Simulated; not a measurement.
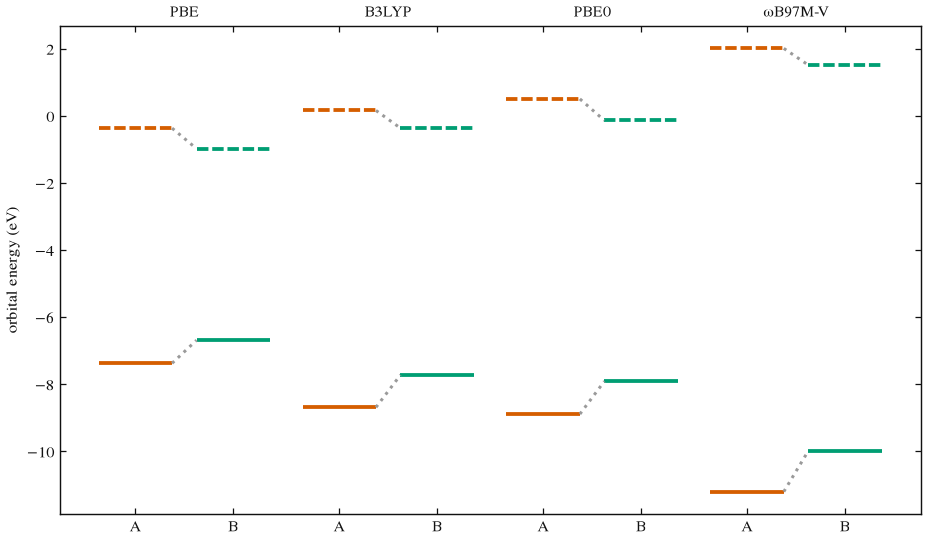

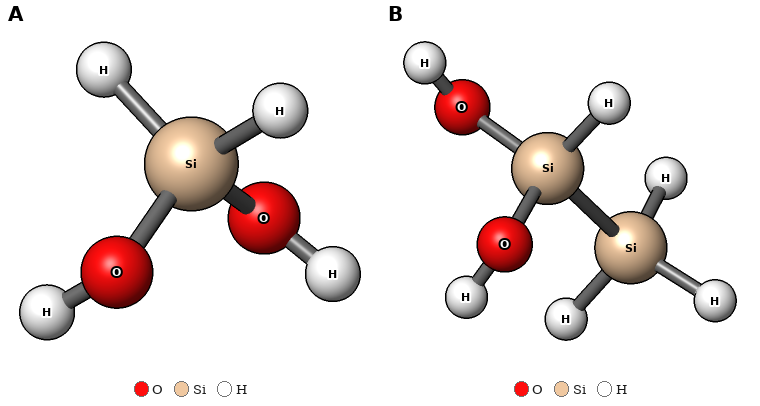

One change: A, SiH₄O₂ (SMILES O[SiH2]O), becomes B, Si₂H₆O₂ (SMILES O[SiH](O)[SiH3]). H on Si is replaced by SiH₃. HOMO (solid) and LUMO (dashed) computed in def2-TZVPP at PBE0-D4/def2-TZVP geometries, both minima by their frequencies, gas phase. Empty levels above zero depend strongly on the basis.

Question: What does the change do to HOMO and LUMO?

Answer: PBE: the HOMO rises by 0.69 eV, the LUMO falls by 0.61 eV, and the separation goes from 7.01 to 5.71 eV. B3LYP: the HOMO rises by 0.96 eV, the LUMO falls by 0.53 eV, and the separation goes from 8.85 to 7.36 eV. PBE0: the HOMO rises by 0.98 eV, the LUMO falls by 0.64 eV, and the separation goes from 9.39 to 7.77 eV. ωB97M-V: the HOMO rises by 1.21 eV, the LUMO falls by 0.49 eV, and the separation goes from 13.21 to 11.50 eV.

Question: Do the functionals agree on the effect?

Answer: They agree on the direction for both levels; the HOMO shift lies between 0.69 and 1.21 eV and the LUMO shift between −0.64 and −0.49 eV, while the separations themselves differ by up to 6.2 eV between functionals.
